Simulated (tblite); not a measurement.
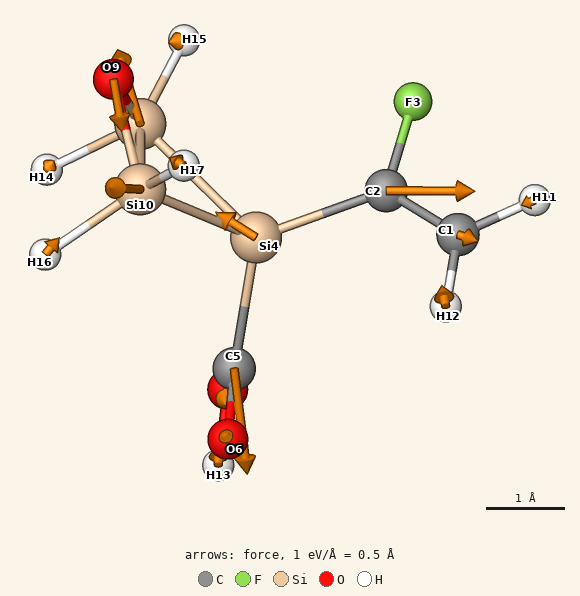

Starting geometry of C3H7FO3Si3 with the computed forces as orange arrows. Style: ball-and-stick. Shown at a tilt.

Computed with GFN2-xTB geometry optimisation, gas phase (tblite). 

Q: Is this structure relaxed? If not, where do the atoms go?

A: It isn't relaxed: the largest force vector, on a Si atom, is 3.05 eV/Å. The final displacements have little in common with the starting forces (cosine between the two patterns 0.19). The energy falls by 137.0 kJ/mol in 163 geometry steps. The largest move after the best rigid fit is that of an O atom, 1.66 Å. Largest moves by element: O 1.66 Å, F 1.48 Å, H 1.42 Å, C 0.52 Å, Si 0.32 Å. Near-neighbour distances that change, for instance: Si–Si 2.503 → 2.828 Å, Si–Si 2.241 → 2.367 Å, C–Si 1.813 → 1.916 Å, H–Si 1.493 → 1.460 Å. Bond angles that change, for instance: Si–O–Si 96.6° → 116.9°, C–Si–C 120.3° → 107.2°, Si–C–O 120.2° → 109.8°. Among other motions, torsion angles change about C–Si by about 90°, C–Si by about 55°, O–Si by about 30°. Cost: 3 s on 1 thread of Arm Neoverse N1, with other jobs on the host.
